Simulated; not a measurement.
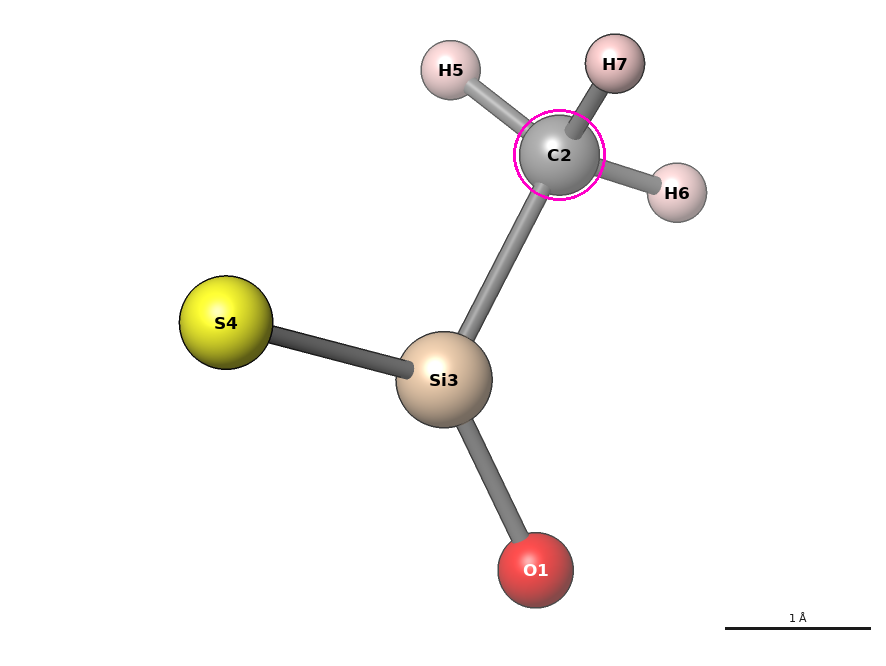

Orthographic view. Depth is shown by fading: the farther an atom, the more it takes the colour of the background. Charge −1, singlet. Computed geometry: PBE0-D4/def2-TZVPD optimisation. No frequency run is at hand to confirm it as a minimum.

### Which atoms are bonded to the circled atom?

The circled atom is C2; it is bonded to Si3, H5, H6, H7.

### Which two atoms are farthest apart in space?

S4 and H6, 4.21 Å.

### Of C2 and H7, which is nearer the viewer?

H7; the bond to C2 points away from the viewer, so it looks shorter than its 1.09 Å.

### Which atom is nearest the viewer?

S4, 1.6 Å in front of the mean position.

Timing: the PBE0-D4/def2-TZVPD run behind this (7 atoms in its input) needed 42 s on 2 threads of Arm Neoverse V2. The host was shared with other jobs. The program was a development build.
